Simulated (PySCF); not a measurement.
NMR shielding calculation of BSi2PH8O

System: BSi2PH8O.
Method: GIAO PBE0/pcSseg-1 NMR shielding, non-relativistic, gas phase (PySCF 2.14.0).

The geometry comes from this level: GFN2-xTB. Figures and captions count atoms from 1; the log counts them from 0 in places.

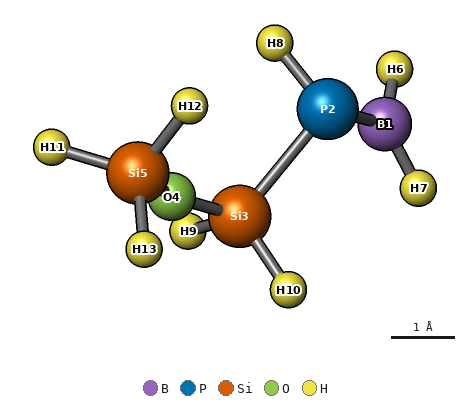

Fig. 1: The structure as given in the input (ball-and-stick view, seen at a tilt; atoms are numbered from 1 in the order of the input). Bond lengths as drawn: B–H 1.17 Å, B–P 1.82 Å, H–P 1.38 Å, H–Si 1.46 Å, O–Si 1.61 to 1.63 Å and P–Si 2.23 Å.

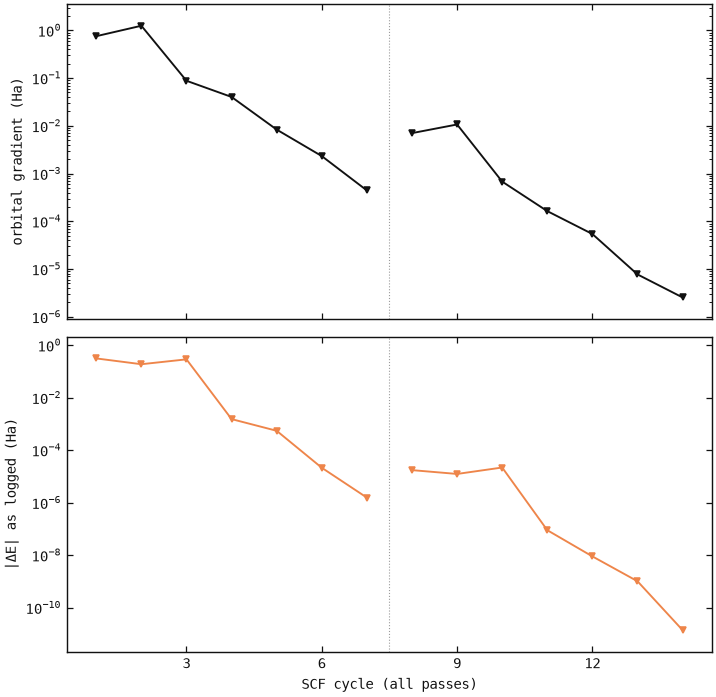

Fig. 2: Convergence of the self-consistent field: orbital gradient and size of the energy change against the SCF cycle. The dotted line marks the change from a coarse to the final integration grid. The first 7 cycles use a coarse grid, the final grid takes over at cycle 8, and the field converges after 14 cycles in all.

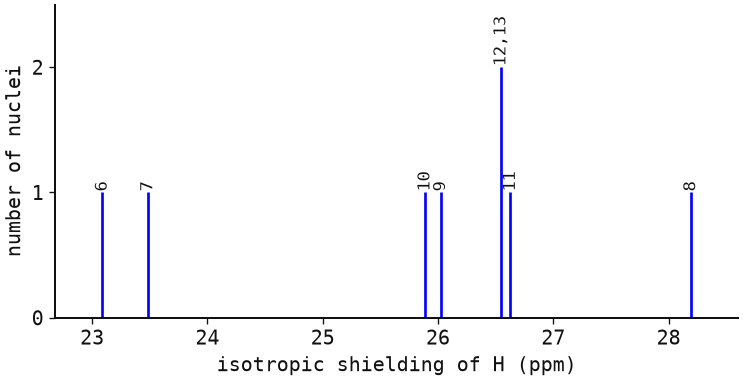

Fig. 3: Isotropic shieldings of the hydrogen nuclei in this fixed geometry, labelled by atom number; shielding grows to the right, so chemical shift grows to the left. The least shielded is H6 (23.1 ppm), the most shielded H8 (28.2 ppm).

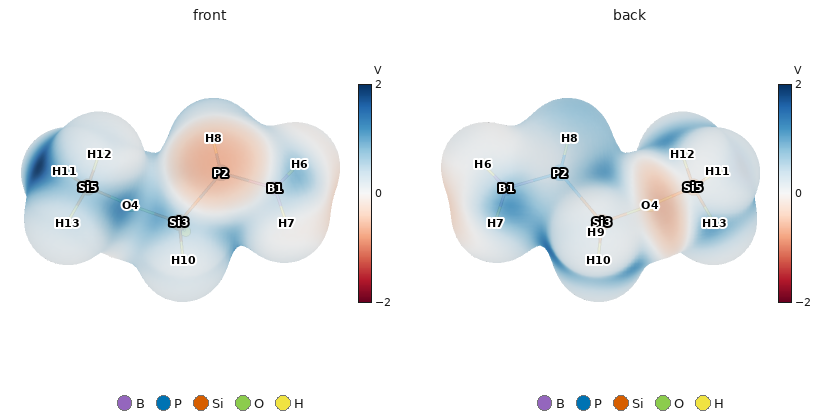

Fig. 4: The electrostatic potential painted on the density surface at 0.002 e/bohr³, seen face on and from behind; red is negative and blue positive. A positive charge is drawn to the negative regions and a negative charge to the positive ones. Its dipole moment is 1.02 D.

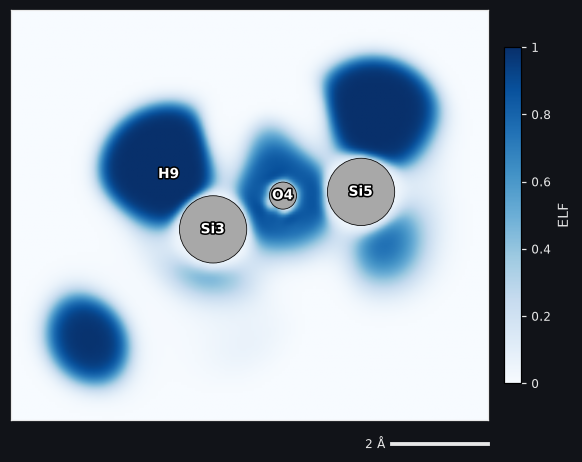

Fig. 5: Electron localisation function on the plane of atoms O4, Si3 and H9. Grey discs, where drawn, cover atomic cores. The section cuts through Si, O and H sites. Si–O (1.61 Å): the ELF peaks at about 0.90 between the atoms. Si–H (1.46 Å): the ELF climbs to about 1 towards the hydrogen, as it does in any bond to H.

The input and output of the run follow.

## The input
```
{"job": {"kind": "nmr", "xc": "PBE0", "basis": "pcSseg-1"}, "charge": 0, "multiplicity": 1}
B      3.094365     0.340473    -0.027259
P      1.362573     0.771394     0.347338
Si     0.145473    -0.854783    -0.560931
O     -1.394835    -0.377412    -0.596607
Si    -2.807120     0.164679    -0.000832
H      3.841016     1.136301    -0.444749
H      3.474312    -0.723233     0.281601
H      1.093436     1.840283    -0.485181
H      0.426841    -1.159382    -1.965565
H      0.265862    -2.024713     0.309098
H     -3.522896     0.621945    -1.188431
H     -2.534819     1.242993     0.945585
H     -3.448596    -0.978058     0.645709
```

The first line tells a small driver script what to run in PySCF; the rest is the geometry in Å.

Launched with:
```bash
OMP_NUM_THREADS=1 python <driver script> task.json out
```

## What the program printed
```
coarse grid: 12008 points
cycle   1  E = -1024.5865767636  dE =  3.134e-01  |g| = 7.558e-01  |ddm| = 3.225e+00
cycle   2  E = -1024.3979911164  dE =  1.886e-01  |g| = 1.250e+00  |ddm| = 1.586e+00
cycle   3  E = -1024.6872496320  dE = -2.893e-01  |g| = 8.801e-02  |ddm| = 1.148e+00
cycle   4  E = -1024.6887763880  dE = -1.527e-03  |g| = 4.031e-02  |ddm| = 1.507e-01
cycle   5  E = -1024.6893242579  dE = -5.479e-04  |g| = 8.359e-03  |ddm| = 5.854e-02
cycle   6  E = -1024.6893456172  dE = -2.136e-05  |g| = 2.328e-03  |ddm| = 1.362e-02
cycle   7  E = -1024.6893471714  dE = -1.554e-06  |g| = 4.440e-04  |ddm| = 3.527e-03
final grid: 101176 points
cycle   8  E = -1024.7264470173  dE = -1.735e-05  |g| = 7.048e-03  |ddm| = 1.879e-02
cycle   9  E = -1024.7264346052  dE =  1.241e-05  |g| = 1.069e-02  |ddm| = 1.288e-02
cycle  10  E = -1024.7264564322  dE = -2.183e-05  |g| = 6.799e-04  |ddm| = 8.543e-03
cycle  11  E = -1024.7264565215  dE = -8.932e-08  |g| = 1.638e-04  |ddm| = 7.335e-04
cycle  12  E = -1024.7264565304  dE = -8.949e-09  |g| = 5.429e-05  |ddm| = 2.924e-04
cycle  13  E = -1024.7264565314  dE = -1.012e-09  |g| = 7.735e-06  |ddm| = 8.534e-05
cycle  14  E = -1024.7264565314  dE = -1.387e-11  |g| = 2.546e-06  |ddm| = 1.433e-05
converged SCF energy = -1024.7264565314

GIAO shielding tensors (ppm)
atom      isotropic    diamagn.    paramagn.     s11        s22        s33       span
  0 B       17.401     197.053    -179.652    -92.236     -7.295    151.734    243.970
  1 P      453.589     972.092    -518.503    269.579    507.015    584.174    314.595
  2 Si     379.281     879.992    -500.711    331.879    366.731    439.233    107.355
  3 O      326.679     399.450     -72.771    238.082    353.405    388.551    150.469
  4 Si     390.834     879.808    -488.974    353.099    360.797    458.606    105.507
  5 H       23.089      29.063      -5.974     13.932     27.096     28.239     14.307
  6 H       23.484      29.531      -6.047     13.677     27.662     29.113     15.436
  7 H       28.194      32.816      -4.622     23.744     26.872     33.965     10.220
  8 H       26.024      29.556      -3.532     21.817     25.435     30.818      9.001
  9 H       25.888      30.181      -4.293     22.484     24.530     30.649      8.165
 10 H       26.629      28.741      -2.112     23.116     24.927     31.842      8.726
 11 H       26.530      30.162      -3.632     22.909     25.839     30.843      7.934
 12 H       26.564      28.834      -2.270     23.097     24.977     31.617      8.520
```

## Results in brief

| quantity | value |
| --- | --- |
| outcome | converged |
| total energy | −1024.726457 hartree |
| HOMO | −7.56 eV |
| LUMO | −1.74 eV |
| dipole moment | 1.02 D |
| isotropic shielding, B | 17.4 ppm |
| isotropic shielding, P | 453.6 ppm |
| isotropic shielding, Si | 379.3 to 390.8 ppm |
| isotropic shielding, O | 326.7 ppm |
| isotropic shielding, H | 23.1 to 28.2 ppm |
| hardware | 1 CPU thread, shared host |
| wall time | 18 s |
| peak memory | 0.7 GiB |

Hardware: one thread of Arm Neoverse V2. The machine was shared with other jobs.
